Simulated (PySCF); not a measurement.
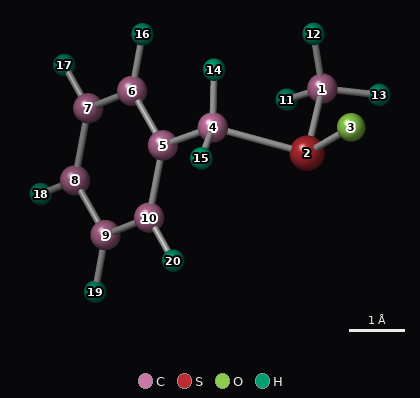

The structure (ball-and-stick view, seen at a tilt; atoms are numbered from 1 in the order of the input).

C$_{8}$H$_{10}$OS: NMR shielding calculation

System: C$_{8}$H$_{10}$OS.
Method: GIAO WP04/pcSseg-1 NMR shielding, non-relativistic, IEF-PCM chloroform (PySCF 2.14.0).

The geometry comes from this level: PBE0-D3(BJ)/def2-SVP. It belongs to a series of runs on one base structure; here: solvent chloroform. Figures and captions count atoms from 1; the log counts them from 0 in places.

### Input file
```
{"job": {"kind": "nmr", "xc": "WP04", "basis": "pcSseg-1", "solvent": "chloroform", "pop": false}, "charge": 0, "multiplicity": 1}
C      2.279106     0.502836    -1.273632
S      2.074142    -1.227627    -0.773716
O      3.426293    -1.690122    -0.317521
C      1.101035    -0.910002     0.763618
C     -0.248828    -0.349878     0.466621
C     -0.560659     0.982604     0.762241
C     -1.803009     1.514860     0.423793
C     -2.749792     0.721847    -0.222916
C     -2.449735    -0.606321    -0.524852
C     -1.209046    -1.137479    -0.183136
H      1.307540     0.959500    -1.507570
H      2.795559     1.036791    -0.462763
H      2.917477     0.480869    -2.166825
H      1.725755    -0.257581     1.391367
H      1.061594    -1.906415     1.229375
H      0.180236     1.607551     1.268332
H     -2.032471     2.554993     0.667266
H     -3.723420     1.138539    -0.490682
H     -3.188034    -1.233882    -1.029655
H     -0.975865    -2.178082    -0.424439
```

The first line tells a small driver script what to run in PySCF; the rest is the geometry in Å.

Machine: 1 CPU thread, shared host.

Run as:
```bash
OMP_NUM_THREADS=1 python <driver script> task.json out
```

### What the program printed
```
coarse grid: 17600 points
cycle   1  E = -796.8902069503  dE =  1.506e+00  |g| = 1.256e+00  |ddm| = 4.524e+00
cycle   2  E = -795.3068983091  dE =  1.583e+00  |g| = 2.823e+00  |ddm| = 5.388e+00
cycle   3  E = -797.1221534514  dE = -1.815e+00  |g| = 5.588e-01  |ddm| = 4.983e+00
cycle   4  E = -797.1926064871  dE = -7.045e-02  |g| = 1.845e-01  |ddm| = 7.378e-01
cycle   5  E = -797.1996843735  dE = -7.078e-03  |g| = 7.856e-02  |ddm| = 2.352e-01
cycle   6  E = -797.2010542140  dE = -1.370e-03  |g| = 2.794e-02  |ddm| = 9.375e-02
cycle   7  E = -797.2012553317  dE = -2.011e-04  |g| = 7.814e-03  |ddm| = 2.950e-02
cycle   8  E = -797.2012705511  dE = -1.522e-05  |g| = 1.766e-03  |ddm| = 9.149e-03
cycle   9  E = -797.2012712336  dE = -6.824e-07  |g| = 5.095e-04  |ddm| = 1.979e-03
final grid: 166344 points
cycle  10  E = -797.3066254199  dE = -6.306e-05  |g| = 1.023e-02  |ddm| = 5.829e-02
cycle  11  E = -797.3065809975  dE =  4.442e-05  |g| = 1.758e-02  |ddm| = 2.655e-02
cycle  12  E = -797.3066483890  dE = -6.739e-05  |g| = 3.695e-03  |ddm| = 1.960e-02
cycle  13  E = -797.3066510587  dE = -2.670e-06  |g| = 3.700e-04  |ddm| = 3.407e-03
cycle  14  E = -797.3066510828  dE = -2.415e-08  |g| = 2.008e-04  |ddm| = 5.840e-04
cycle  15  E = -797.3066510922  dE = -9.338e-09  |g| = 7.401e-05  |ddm| = 2.481e-04
cycle  16  E = -797.3066510936  dE = -1.403e-09  |g| = 2.276e-05  |ddm| = 8.729e-05
cycle  17  E = -797.3066510937  dE = -1.219e-10  |g| = 4.521e-06  |ddm| = 2.174e-05
```

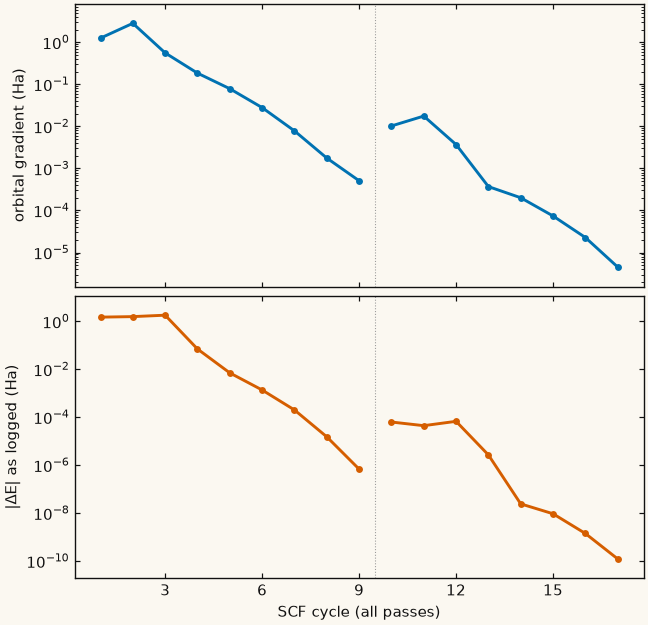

Convergence of the self-consistent field: orbital gradient and size of the energy change against the SCF cycle. The dotted line marks the change from a coarse to the final integration grid. The first 9 cycles use a coarse grid, the final grid takes over at cycle 10, and the field converges after 17 cycles in all.

```
converged SCF energy = -797.3066510937

GIAO shielding tensors (ppm)
atom      isotropic    diamagn.    paramagn.     s11        s22        s33       span
  0 C      131.510     254.419    -122.909    106.780    119.643    168.107     61.327
  1 S      122.062    1056.877    -934.815    -55.150     27.501    393.834    448.984
  2 O      247.123     397.076    -149.953    100.283    257.197    383.890    283.607
  3 C      105.830     252.848    -147.018     71.492    106.545    139.452     67.960
  4 C       36.009     262.805    -226.796    -67.250     14.165    161.112    228.362
  5 C       36.562     254.040    -217.479    -70.469     29.300    150.853    221.323
  6 C       38.029     254.730    -216.702    -73.177     24.551    162.711    235.888
  7 C       38.583     254.142    -215.559    -71.478     22.745    164.482    235.960
  8 C       38.418     254.286    -215.868    -72.449     24.567    163.136    235.585
  9 C       37.171     252.896    -215.725    -70.219     25.410    156.323    226.542
 10 H       29.772      33.780      -4.008     24.441     31.556     33.320      8.880
 11 H       29.280      31.258      -1.978     25.937     28.558     33.344      7.407
 12 H       29.190      27.459       1.731     25.938     26.941     34.691      8.753
 13 H       27.997      33.091      -5.093     25.374     28.276     30.342      4.968
 14 H       27.381      30.818      -3.437     24.796     27.001     30.346      5.550
 15 H       24.319      34.732     -10.413     20.861     23.105     28.990      8.128
 16 H       24.239      30.293      -6.054     20.884     24.516     27.317      6.432
 17 H       24.290      28.679      -4.388     21.035     24.909     26.927      5.892
 18 H       24.264      29.444      -5.180     20.882     24.610     27.301      6.418
 19 H       24.350      33.029      -8.679     20.544     22.988     29.518      8.974
```

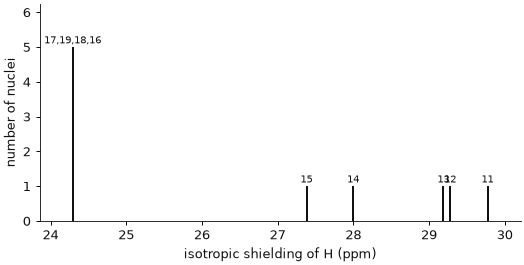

Isotropic shieldings of the hydrogen nuclei in this fixed geometry, labelled by atom number; shielding grows to the right, so chemical shift grows to the left. The least shielded is H17 (24.2 ppm), the most shielded H11 (29.8 ppm).

### Summary

| quantity | value |
| --- | --- |
| outcome | converged |
| total energy | −797.306651 hartree |
| HOMO | −7.80 eV |
| LUMO | −2.73 eV |
| dipole moment | 5.31 D |
| isotropic shielding, C | 36.0 to 131.5 ppm |
| isotropic shielding, S | 122.1 ppm |
| isotropic shielding, O | 247.1 ppm |
| isotropic shielding, H | 24.2 to 29.8 ppm |
| wall time | 45 s |
| peak memory | 1.1 GiB |

Hardware used: one thread of Arm Neoverse V1. The machine was shared with other jobs.
